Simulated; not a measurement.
**Single-point calculation of BeZn2Se3**

The run: single-point calculation of BeZn2Se3 (P6/mmm, 6 atoms in the cell). Method and program: DFT, PBE, plane waves, PAW, no spin polarisation.

The structure was made by a generator, so it may or may not be a known phase.

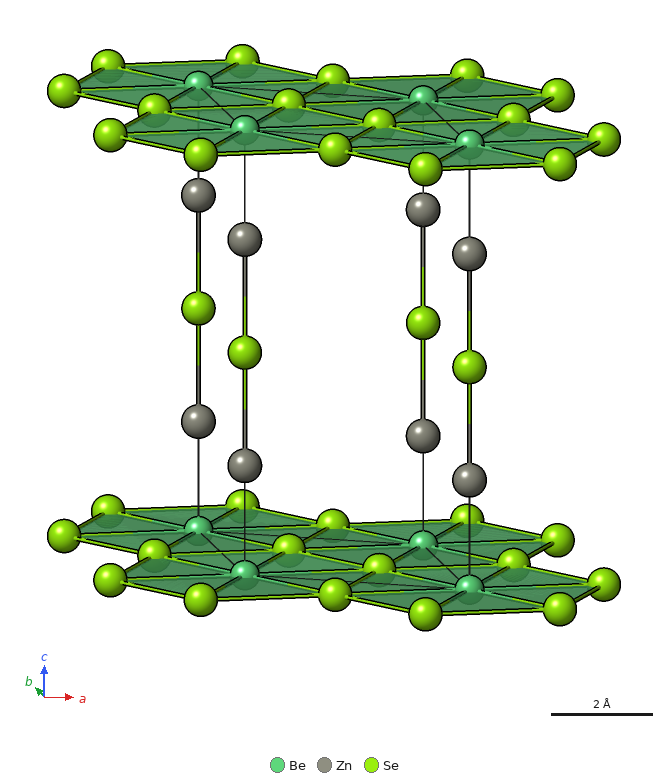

The structure (polyhedral view of the cell of the calculation, seen slightly off an axis; polyhedra are completed across the faces of the cell).

Input file
```yaml
crystal:
  lattice:
    - [4.7081302355, 0.0, 0.0]
    - [-2.3540651178, 4.0773603883, 0.0]
    - [0.0, 0.0, 8.9948376666]
  atoms:
    - { symbol: Be, position: [0.0, 0.0, 0.0] }
    - { symbol: Zn, position: [0.0, 0.0, 0.245879205] }
    - { symbol: Zn, position: [0.0, 0.0, 0.754120795] }
    - { symbol: Se, position: [0.3333333333, 0.6666666667, 0.0] }
    - { symbol: Se, position: [0.6666666667, 0.3333333333, 0.0] }
    - { symbol: Se, position: [0.0, 0.0, 0.5] }
basis:
  ecutwfc: 420
kpoints:
  mp_grid: { grid: [12, 12, 4] }
hamiltonian:
  xc: pbe
scf:
  occupations: { method: gaussian, width: 0.1 }
  initial_density: { chi_scale: 0.3 }
output:
  forces: true
  eigenvalues: true
  stress: true
```

Command:
```bash
dft run input.yaml --threads 1 --pin off --max-ram 2560MiB --backend cpu --events-out ev --progress --plain --runs-dir out
```

The program's output
```
Engine: dft, x86_64-unknown-linux-gnu
Pseudopotentials: kind: paw
Pseudopotential: Be, paw, valence charge 2, recommended cutoff 420 eV (normal), Be.paw
Pseudopotential: Zn, paw, valence charge 12, recommended cutoff 420 eV (normal), Zn.paw
Pseudopotential: Se, paw, valence charge 16, recommended cutoff 420 eV (normal), Se.paw
Functional definition: PBE
  parameter kappa = 0.804
  parameter beta = 0.06672455060314922
  exchange = pbe_x(kappa = kappa, mu = beta*pi^2/3)
  correlation = pbe_c(beta = beta)
Crystal: 6 atoms, lattice volume = 172.672 Å³
Basis set: ecut = 420 eV, 3373 PW (Γ), exchange–correlation on 64×64×128 points (8 copies of the dense FFT grid, shifted against one another)
Bands: 45, of which v1, the nominal top of the filled ones, is band 37 counted from 1 (36 counted from 0)
Symmetry: 24 space group operations
Space group: P6/mmm (ITA 191), of the structure as read, at distance tolerance 5.6e-5 Å
k-points: 57 of 576
Non-local potential: Be, projectors of the file, l = 0: 2, l = 1: 2, l = 2: 1
Non-local potential: Zn, projectors of the file, l = 0: 2, l = 1: 2, l = 2: 3, l = 3: 1
Non-local potential: Se, projectors of the file, l = 0: 2, l = 1: 2, l = 2: 3, l = 3: 1
PAW form: soft (Blöchl's): semilocal exchange-correlation on the pseudo side does not see the compensation charge
PAW one-centre angular grid: Be, 110 points (default); XC on 64 Gauss nodes
PAW one-centre angular grid: Zn, 590 points (default); XC on 64 Gauss nodes
PAW one-centre angular grid: Se, 590 points (default); XC on 64 Gauss nodes
Initial density: superposition of atomic densities (chi_scale 0.3, normalization cell, long waves kept (reshape's long-wave potential 0.60 eV rms))
Initial wavefunctions: pseudopotential atomic-orbital guess
Functional: x = pbe(κ = 0.804, μ = 0.2195149727645171), c = pbe(β = 0.06672455060314922)
SCF iter   1: F=—  HF=-23164.796058 eV  |F-HF|=—  |Δ(HF+E_count)|=         —  Δρ=1.60e-1  dr2=1.10e2  ethr=3.10e-3  ⟨swp⟩=7.3  Hψ=10873  notcnv=0
preconditioner: auto → LDOS  [metal: Δε(μ)=0.021 eV  Ē_g=14.054 eV  σ=0.100 eV  W_gap=0.12  n_scr=36 (ndim 8)  ℏωp=18.7 eV  f_vac=0.238  D(μ)=3.71/eV (n_scr^D=22)  β→1.0]
SCF iter   2: F=—  HF=-23149.206653 eV  |F-HF|=—  |Δ(HF+E_count)|=    1.56e1  Δρ=2.38e-1  dr2=5.49e1  ethr=3.10e-3  ⟨swp⟩=4.3  Hψ=6955  notcnv=0  defer=101
SCF iter   3: F=—  HF=-23135.841779 eV  |F-HF|=—  |Δ(HF+E_count)|=    1.34e1  Δρ=2.41e-2  dr2=3.55e0  ethr=3.10e-3  ⟨swp⟩=4.1  Hψ=6438  notcnv=0  defer=112
SCF iter   4: F=—  HF=-23135.468339 eV  |F-HF|=—  |Δ(HF+E_count)|=   3.73e-1  Δρ=1.46e-2  dr2=1.29e0  ethr=3.10e-3  ⟨swp⟩=3.3  Hψ=4226  notcnv=0  defer=115
SCF iter   5: F=—  HF=-23135.401016 eV  |F-HF|=—  |Δ(HF+E_count)|=   6.73e-2  Δρ=7.99e-3  dr2=3.17e-1  ethr=1.75e-3  ⟨swp⟩=2.2  Hψ=3312  notcnv=0  defer=106
SCF iter   6: F=—  HF=-23135.413845 eV  |F-HF|=—  |Δ(HF+E_count)|=   1.28e-2  Δρ=4.36e-3  dr2=3.63e-2  ethr=4.28e-4  ⟨swp⟩=2.9  Hψ=2898  notcnv=0  defer=106
SCF iter   7: F=—  HF=-23135.414835 eV  |F-HF|=—  |Δ(HF+E_count)|=   9.90e-4  Δρ=2.66e-3  dr2=4.96e-2  ethr=4.91e-5  ⟨swp⟩=2.4  Hψ=3817  notcnv=0  defer=106
SCF iter   8: F=—  HF=-23135.411970 eV  |F-HF|=—  |Δ(HF+E_count)|=   2.86e-3  Δρ=5.22e-4  dr2=2.93e-3  ethr=4.91e-5  ⟨swp⟩=1.1  Hψ=2909  notcnv=0  defer=105
SCF iter   9: F=—  HF=-23135.411842 eV  |F-HF|=—  |Δ(HF+E_count)|=   1.29e-4  Δρ=2.17e-4  dr2=5.23e-4  ethr=3.96e-6  ⟨swp⟩=1.3  Hψ=2672  notcnv=0  defer=105
SCF iter  10: F=—  HF=-23135.411818 eV  |F-HF|=—  |Δ(HF+E_count)|=   2.36e-5  Δρ=5.93e-5  dr2=2.35e-5  ethr=7.07e-7  ⟨swp⟩=1.0  Hψ=2459  notcnv=0  defer=105
SCF iter  11: F=—  HF=-23135.411809 eV  |F-HF|=—  |Δ(HF+E_count)|=   8.94e-6  Δρ=7.31e-6  dr2=9.11e-8  ethr=1.35e-10  ⟨swp⟩=12.0  Hψ=15144  notcnv=0
SCF iter  12: F=-23135.411809 eV  HF=-23135.411809 eV  |F-HF|=5.04e-8  |Δ(HF+E_count)|=   3.43e-8  Δρ=4.92e-6  dr2=3.41e-8  ethr=1.23e-10  ⟨swp⟩=2.4  Hψ=9557  notcnv=0
SCF 1 converged in 12 iterations: F = -23135.411809 eV  dr2 = 3.41e-8
  greatest PAW one-centre occupation: 1.000 electrons in one spin orbital (limit 2), on the Se atom at site 4 (counted from 0), in its partial waves of l = 2
```

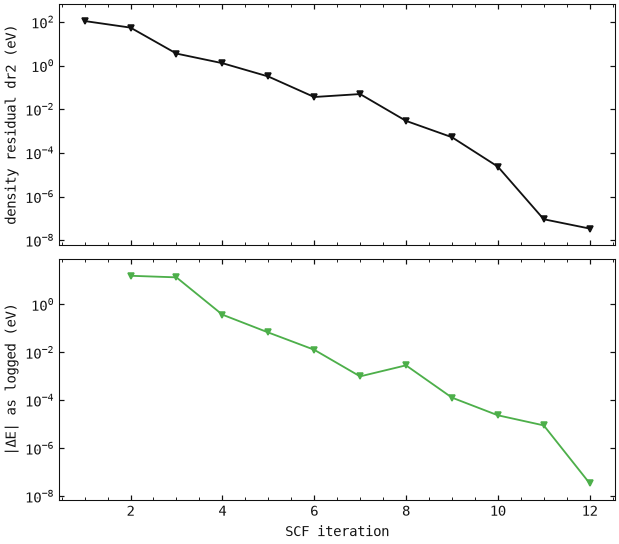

Convergence of the self-consistent field: density residual dr2 and size of the energy change against the SCF iteration. The residual falls almost steadily, with no more than small rises.

```
SCF converged after 12 iterations
Free energy (F): -23135.411809 eV
Harris-Foulkes:  -23135.411809 eV  (|F-HF|=5.04e-8)
Internal energy: -23135.383659 eV  (E = F + TS)
E sigma→0 (E₀):  -23135.397734 eV
Entropy (-TS):   -0.028150 eV (-4.692 meV/atom)
Fermi energy:    3.574443 eV
--- Per-component energies (eV) ---
  E_band       = -1406.263226
  E_kinetic    = 628.687169
  E_local      = -13886.581665  (includes V_loc(G=0)·N_el)
  E_nonlocal   = -555.012339
  E_hartree    = 6477.069292
  E_xc         = -601.156342
  E_vxc        = -411.258436  (∫ρ·V_xc dr)
  E_paw        = -9447.361691  (= ΣΔE_a)
  E_vpaw       = -136.222153  (= ΣTr[D̂ρ^β])
  E_aug_tail   = -0.002563  (compensation charges beyond the density's cutoff)
  E_ewald      = -5751.025519
  E_smearing   = -0.028150  (= −TS)
  E_closure    = 0.000000  (closes the sum)
  Σ components = -23135.411809   (vs F -23135.411809, Δ=0.00e0)
--- Forces (eV/Å), atoms counted from 1 ---
  atom   1  Be    -0.00000000    -0.00000000     0.00000000
  atom   2  Zn     0.00000000     0.00000000    -0.00106524
  atom   3  Zn     0.00000000    -0.00000000     0.00106524
  atom   4  Se    -0.00000000     0.00000000     0.00000000
  atom   5  Se     0.00000000    -0.00000000    -0.00000000
  atom   6  Se     0.00000000     0.00000000     0.00000000
  max |Σ_I F_I| component: 9.25e-18 eV/Å
--- Stress (GPa, compression-positive) ---
       -0.010903      -0.000000       0.000000
        0.000000      -0.010903       0.000000
        0.000000       0.000000       0.045165
  P = ⅓ Tr σ = 0.0078 GPa (0.078 kbar)
--- Band table (eV; the first three rows and the last of 57) ---
  k-point 0: bands = ["-44.5767", "-44.5767", "-44.5631", "-44.5631", "-44.3888", "-44.3888", "-44.3817", "-44.3817", "-44.3346", "-44.3186", "-42.7776", "-42.7172", "-42.7172", "-42.5863", "-42.5863", "-11.1777", "-8.1556", "-6.8888", "-3.4581", "-2.9329", "-2.9329", "-2.8554", "-2.8554", "-2.8277", "-2.8006", "-2.8006", "-2.7822", "-2.7822", "-1.4401", "-0.7775", "-0.7775", "0.6162", "1.0957", "1.5561", "1.5561", "3.6317", "3.6317", "3.8963", "4.6759", "5.4652", "8.3736", "8.3736", "9.3950", "9.8547", "10.5406"]
  k-point 1: bands = ["-44.5767", "-44.5767", "-44.5631", "-44.5631", "-44.3888", "-44.3888", "-44.3817", "-44.3817", "-44.3346", "-44.3186", "-42.7776", "-42.7172", "-42.7172", "-42.5863", "-42.5863", "-11.1774", "-8.1580", "-6.8888", "-3.4464", "-2.9220", "-2.9220", "-2.8670", "-2.8670", "-2.8245", "-2.8003", "-2.8003", "-2.7825", "-2.7825", "-1.3256", "-0.7775", "-0.7775", "0.0070", "1.5688", "1.5688", "1.7158", "3.5967", "3.5967", "3.8962", "4.1851", "6.1639", "8.6396", "8.6396", "8.7502", "9.5651", "10.1637"]
  k-point 2: bands = ["-44.5767", "-44.5767", "-44.5631", "-44.5631", "-44.3888", "-44.3888", "-44.3817", "-44.3817", "-44.3346", "-44.3186", "-42.7776", "-42.7172", "-42.7172", "-42.5863", "-42.5863", "-11.1771", "-8.1605", "-6.8888", "-3.4349", "-2.8976", "-2.8976", "-2.8922", "-2.8922", "-2.8214", "-2.7999", "-2.7999", "-2.7829", "-2.7829", "-1.1378", "-0.7775", "-0.7775", "-0.4279", "1.5817", "1.5817", "2.1366", "3.5620", "3.5620", "3.8165", "3.8960", "7.3201", "7.3980", "9.2357", "9.2357", "9.4496", "9.4496"]
  k-point 56: bands = ["-44.5847", "-44.5702", "-44.5702", "-44.5550", "-44.3895", "-44.3852", "-44.3852", "-44.3810", "-44.3263", "-44.3263", "-42.7776", "-42.7172", "-42.7172", "-42.5863", "-42.5863", "-9.5288", "-9.5288", "-8.0785", "-3.8019", "-2.9103", "-2.9103", "-2.8738", "-2.8719", "-2.8719", "-2.7955", "-2.7796", "-2.7796", "-2.7717", "-2.7717", "0.1019", "1.3719", "1.4071", "1.4071", "1.6044", "1.6044", "3.0021", "3.0021", "3.3816", "6.6760", "6.9484", "6.9484", "8.1258", "8.8730", "9.0416", "9.0416"]
```

Results in brief

```csv
quantity,value
outcome,converged
space group (tolerance 0.01 Å),P6/mmm (191)
electrons treated,74
free energy,−23135.4118 eV
Fermi energy,3.574 eV
gap on the k-point mesh,none (metallic)
pressure,0.01 GPa
largest force (length of the vector),0.001 eV/Å
hardware,"1 thread of Intel Xeon @ 2.70GHz, 189 GiB of memory available, shared host"
wall time,35 s
peak memory,0.63 GiB
```

Remarks

Settings chosen away from the usual ones: scf.initial_density.chi_scale set to 0.3.
